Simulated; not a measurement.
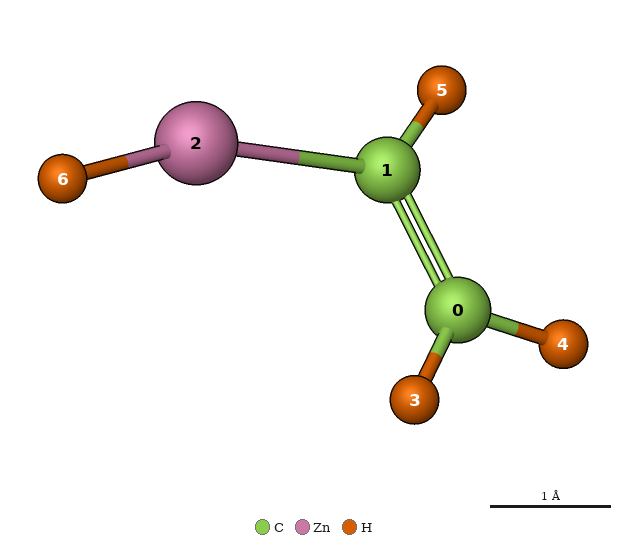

The structure as it stands in the input. Atoms are numbered from 0, in the order of the input.

Input:

```yaml
crystal:
  periodic: [false, false, false]
  atoms:
    - {symbol: C, position_ang: [-0.909020, 0.436200, -0.388750]}
    - {symbol: C, position_ang: [0.111780, 0.571690, 0.447280]}
    - {symbol: Zn, position_ang: [1.380880, -0.945720, 0.389650]}
    - {symbol: H, position_ang: [-1.019840, -0.423410, -1.041430]}
    - {symbol: H, position_ang: [-1.698990, 1.174530, -0.473390]}
    - {symbol: H, position_ang: [0.114180, 1.474090, 1.047280]}
    - {symbol: H, position_ang: [2.021010, -2.287370, 0.019360]}
basis:
  gaussian: {orbitals: def2-TZVP}
hamiltonian: {xc: pbe0, dispersion: d4}
relax: {f_tol: 0.005, max_steps: 200}
```

Command:

```sh
dft run in.yaml --threads 2 --pin off --events-out ev --progress --plain --max-ram 4352MiB
```

Output (its end):

```
mean field -50548.91003250 eV, -1857.6381804126 hartree, gradient 2.2e-5 eV, S^2 0.000000; 1 other end points of the search recorded, 0 dependent functions left out
the calculation of the forces begins
reference -50548.91006526 eV, -1857.6381816164 hartree; 23, 23 occupied and 111, 111 virtual orbitals, 1077 factors
Total energy: -50548.99848809 eV, -1857.6414310956 hartree
Atom 0 at    -1.009458     0.491139    -0.426059 Å, force     0.002223    -0.000788     0.001181 eV/Å
Atom 1 at     0.080182     0.431833     0.340745 Å, force    -0.000740    -0.000650    -0.001082 eV/Å
Atom 2 at     1.336656    -1.031994     0.315436 Å, force    -0.000432     0.000624     0.000131 eV/Å
Atom 3 at    -1.274259    -0.292336    -1.132360 Å, force    -0.000127    -0.000571    -0.000515 eV/Å
Atom 4 at    -1.702429     1.330682    -0.391187 Å, force    -0.001096     0.001404     0.000153 eV/Å
Atom 5 at     0.238762     1.278650     1.009815 Å, force    -0.000019     0.000250     0.000157 eV/Å
Atom 6 at     2.330546    -2.207964     0.283610 Å, force     0.000191    -0.000268    -0.000025 eV/Å
Dipole moment:    -0.048973     0.076319     0.013536 e Å
```

Time and hardware: the PBE0-D4/def2-TZVP relaxation behind this (7 atoms in its input) needed 10 s on 2 threads of AMD EPYC 9R45. The host was shared, and the program was a development build.
